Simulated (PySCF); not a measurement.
```yaml
atoms:
  - { symbol: Al, position_ang: [0.2904, 1.3375, -0.4125] }
  - { symbol: H, position_ang: [-0.9075, 2.3740, -0.3429] }
  - { symbol: H, position_ang: [1.7662, 1.6422, -0.9016] }
  - { symbol: C, position_ang: [0.4086, 0.3805, 1.4316] }
  - { symbol: C, position_ang: [0.7188, 0.6072, 2.5970] }
  - { symbol: Al, position_ang: [-0.2536, -1.3193, 0.4090] }
  - { symbol: H, position_ang: [-1.7264, -1.6386, 0.8984] }
  - { symbol: H, position_ang: [0.9594, -2.3361, 0.3290] }
  - { symbol: C, position_ang: [-0.3862, -0.3486, -1.4337] }
  - { symbol: C, position_ang: [-0.7242, -0.6580, -2.5720] }
  - { symbol: H, position_ang: [0.9887, 0.8064, 3.6217] }
  - { symbol: H, position_ang: [-1.0188, -0.9299, -3.5729] }
```

Geometry: PBE0-D3(BJ)/def2-SVP.

Theory: PySCF, PBE0/pcSseg-1 Al:pcSseg-2, SCF density, gas phase, non-relativistic.

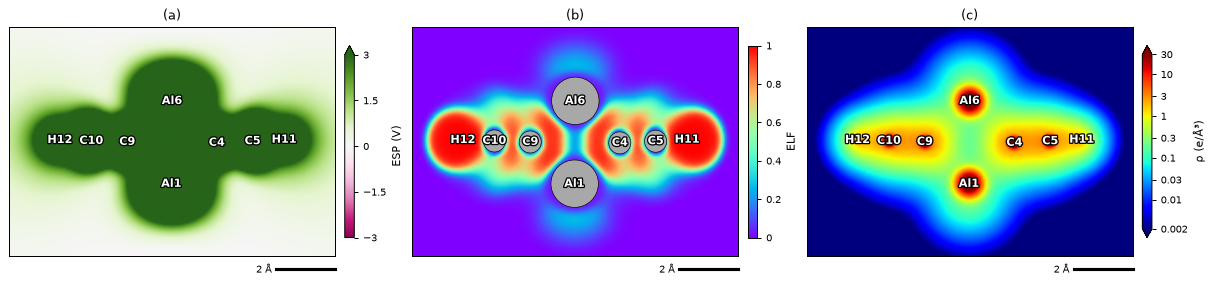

C4H6Al2 ((H2Al-mu-CCH)2). (a) electrostatic potential; (b) ELF; (c) electron density on the plane of atoms C5, C4 and Al6. Grey discs cover the atomic cores in the ELF map.

Q: Interpret the plot.

A: The plane passes through Al, C and H nuclei.
C–C (1.23 Å): the density is about 2.7 e/Å³ at the midpoint; the ELF peaks at about 0.85 between the atoms: a short, multiple covalent bond.
C–Al (2.08 Å): the density is about 0.49 e/Å³ at the midpoint; the ELF peaks at about 0.95 between the atoms, as expected for a polar covalent bond.
C–H (1.08 Å): ρ is about 2.1 e/Å³ halfway; the ELF climbs to about 1 towards the hydrogen, as it does in any bond to H: a covalent bond by its length.
The potential has no marked negative region in this plane.

The PBE0/pcSseg-1 Al:pcSseg-2 NMR shielding run behind this (12 atoms in its input) took 24 s on one thread of Arm Neoverse V2, with a peak memory of 1 GiB. The host was shared with other jobs.
